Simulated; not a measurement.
```csv
atom,x (Å),y (Å),z (Å)
C,0.5919,1.7776,-1.2344
C,-0.9711,-0.6280,-1.3518
B,-0.1647,0.5803,-1.3098
Li,-0.4849,2.9944,0.1469
H,1.5202,1.7670,-0.6582
H,0.6024,2.4725,-2.0760
H,-0.5659,-1.5988,-1.0784
H,-2.0045,-0.6355,-1.6873
```

Geometry: B3LYP-D3(BJ)/6-311G**.

These are results of an electronic-structure code, isolated molecule in a Gaussian basis; Kohn-Sham density functional theory, functional PBE0, not measurements.

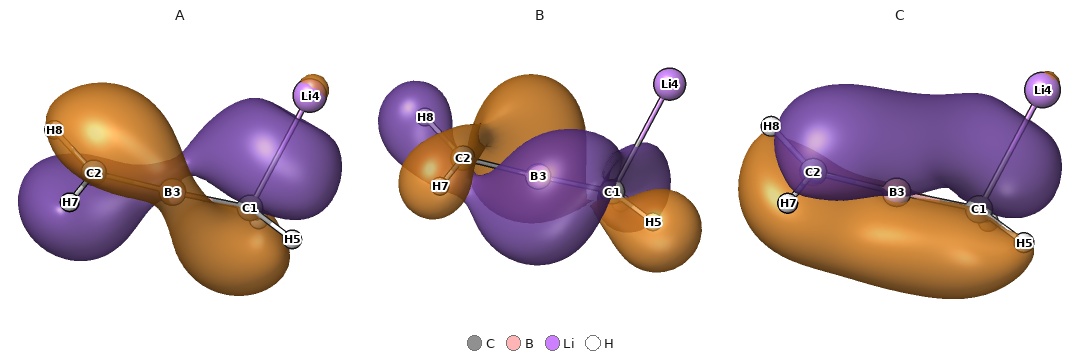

C2H4BLi (SMILES [Li][CH2][B+][CH2]) (charge +1, doublet). Three frontier orbitals at ±0.1 Å⁻³ᐟ² (orange and purple are the two phases), in no order.

Which picture is the HOMO−1, the HOMO and the LUMO? All are α orbitals.

Answer. C is the HOMO−1 (α) (−13.34 eV). It lies mainly on C2 (about 30 %), B3 (about 30 %) and C1 (about 30 %). A is the HOMO (α) (−11.61 eV). It lies mainly on C2 (about 35 %), C1 (about 35 %) and B3 (about 15 %). B is the LUMO (α) (−5.59 eV). Its weight (Hirshfeld) is mainly on B3 (about 50 %), C1 (about 15 %) and C2 (about 15 %).

What is the gap between the highest occupied and lowest empty α orbitals?

Answer. 6.02 eV between the orbital energies.

The run behind this (8 atoms in its input) took 5.4 s of wall time on 2 threads of Arm Neoverse V1. Command: `dft run input.yaml --threads 2 --pin off --max-ram 4350MiB --events-out events.jsonl --progress --plain --runs-dir runs`. The host was shared, and the program was a development build.
